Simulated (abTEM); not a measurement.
# Fe₃RhN seen along [001] in a scanning transmission electron microscope

Fe₃RhN (space group Pm3̄m, No. 221), a = 3.850 Å. Multislice simulation (abTEM) with 300 keV electrons focused to a probe of 25 mrad half-angle, through 15 Å of crystal along [001], with the atoms at rest. The potential is that of free atoms plus the change by bonding from a density by PBE in GPAW (a 550 eV cutoff and 6 × 6 × 6 k-points). The annular bright-field detector collects from 12 to 25 mrad.

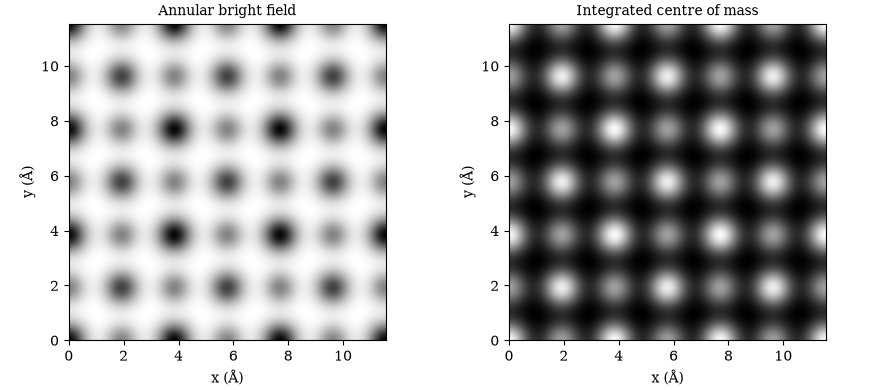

In the annular bright field atoms are dark: the Rh column lies about 16 % under the open gap, Fe/N about 12 % and Fe about 8 %. The integrated centre-of-mass signal is built from the deflection of the beam and is bright on the atoms; here the Rh column is the brightest and Fe the faintest of the columns. In the length of one repeat the Fe/N column holds two atoms and the Rh column one.

The structure is taken as given: this run doesn't tell whether it is the form that the compound takes at room conditions.

The run (abTEM, STEM image, Fe3RhN) took 24 s on 1 thread of Arm Neoverse V1, shared host.
